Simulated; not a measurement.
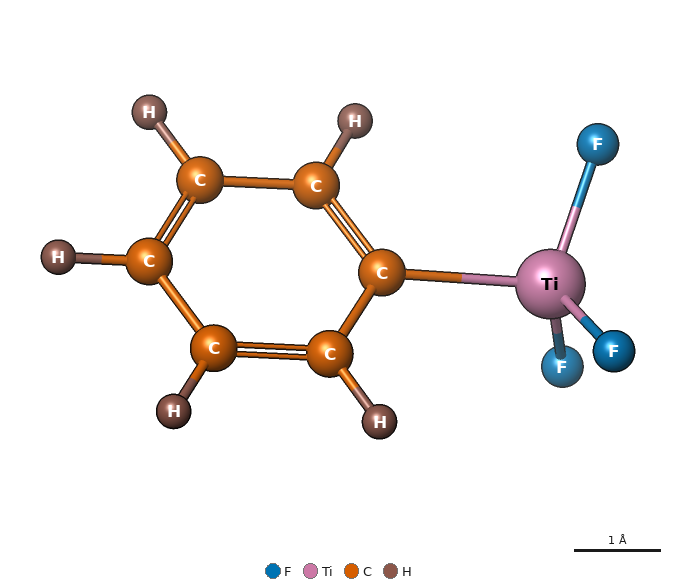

The structure as it stands in the input.

Input:

```yaml
crystal:
  periodic: [false, false, false]
  atoms:
    - {symbol: F, position_ang: [-0.729204, -3.397008, 0.522345]}
    - {symbol: Ti, position_ang: [0.647862, -2.497819, -0.082093]}
    - {symbol: F, position_ang: [2.090758, -2.675764, 0.895955]}
    - {symbol: F, position_ang: [0.963843, -2.856794, -1.766889]}
    - {symbol: C, position_ang: [0.132921, -0.539172, 0.017128]}
    - {symbol: C, position_ang: [1.116648, 0.441113, 0.165781]}
    - {symbol: C, position_ang: [0.770080, 1.783445, 0.183236]}
    - {symbol: C, position_ang: [-0.560509, 2.156122, 0.053379]}
    - {symbol: C, position_ang: [-1.547207, 1.190925, -0.091407]}
    - {symbol: C, position_ang: [-1.203112, -0.152079, -0.109125]}
    - {symbol: H, position_ang: [2.160391, 0.162505, 0.276011]}
    - {symbol: H, position_ang: [1.537656, 2.539988, 0.300424]}
    - {symbol: H, position_ang: [-0.830718, 3.205934, 0.068325]}
    - {symbol: H, position_ang: [-2.585973, 1.485655, -0.188216]}
    - {symbol: H, position_ang: [-1.985234, -0.897752, -0.215452]}
basis:
  gaussian: {orbitals: def2-SVP}
hamiltonian: {xc: {name: r2SCAN}}
md: {timestep: 0.5 fs, n_steps: 50, ensemble: nvt_nose_hoover, temperature: 500, initial_velocities: maxwell_boltzmann, seed: 910}
```

It was started with:

```sh
dft run in.yaml --threads 4 --pin off --events-out ev --progress --plain --max-ram 66560MiB --backend cuda --devices 0, --max-vram 37GiB
```

Output (its end):

```
mean field -37553.54260205 eV, -1380.0672359201 hartree, gradient 2.1e-5 eV, S^2 0.000000; 1 other end points of the search recorded, 0 dependent functions left out
the calculation of the forces begins
reference -37553.54264451 eV, -1380.0672374802 hartree; 45, 45 occupied and 137, 137 virtual orbitals, 2062 factors
md step    50: t =    25.00 fs  T =   277.6 K  F+E_penalty+E_count = -37553.54260205 eV  E_kin = 0.466518 eV  conserved = -37553.08570679 eV  (36 SCF iters)
Total energy: -37553.54264451 eV, -1380.0672374802 hartree
Atom 0 at    -0.621643    -3.418266     0.588174 Å, force     0.269912     0.359886    -0.303286 eV/Å
Atom 1 at     0.674217    -2.445402    -0.097677 Å, force    -0.357743    -1.079348     1.393162 eV/Å
Atom 2 at     2.104273    -2.759997     0.879671 Å, force    -0.144020     0.333378    -0.270362 eV/Å
Atom 3 at     0.906089    -2.891142    -1.740773 Å, force     0.179036    -0.136531    -0.866007 eV/Å
Atom 4 at     0.046794    -0.551485    -0.015135 Å, force    -0.665281     0.567864     0.052272 eV/Å
Atom 5 at     1.078401     0.400167     0.131613 Å, force     1.407608    -0.950537     0.043635 eV/Å
Atom 6 at     0.797986     1.730942     0.336142 Å, force    -2.298135     0.911215    -0.315875 eV/Å
Atom 7 at    -0.545697     2.171068     0.075938 Å, force     1.159739    -0.858598    -0.217095 eV/Å
Atom 8 at    -1.560061     1.245911    -0.263314 Å, force     1.001606     0.743611     1.006041 eV/Å
Atom 9 at    -1.313359    -0.113965    -0.102868 Å, force     0.975372    -0.271652    -0.516410 eV/Å
Atom 10 at     2.184260     0.135333     0.101272 Å, force    -1.199148    -0.148112     0.261239 eV/Å
Atom 11 at     1.550864     2.412398     0.705434 Å, force     0.367903     0.437656    -0.199964 eV/Å
Atom 12 at    -0.764853     3.233909     0.067926 Å, force    -0.100602     0.316645     0.115339 eV/Å
Atom 13 at    -2.526301     1.648373    -0.518800 Å, force    -0.689502    -0.020297    -0.039859 eV/Å
Atom 14 at    -2.153016    -0.814394    -0.126115 Å, force     0.093255    -0.205181    -0.142831 eV/Å
Dipole moment:    -0.124490     0.662341    -0.036198 e Å
```

The run converged.

Timing: the run behind this (15 atoms in its input) took 2 min of wall time on one NVIDIA H100 GPU, with 4 threads of AMD EPYC 7R13. The host and GPU were shared with other jobs. The program was a development build.
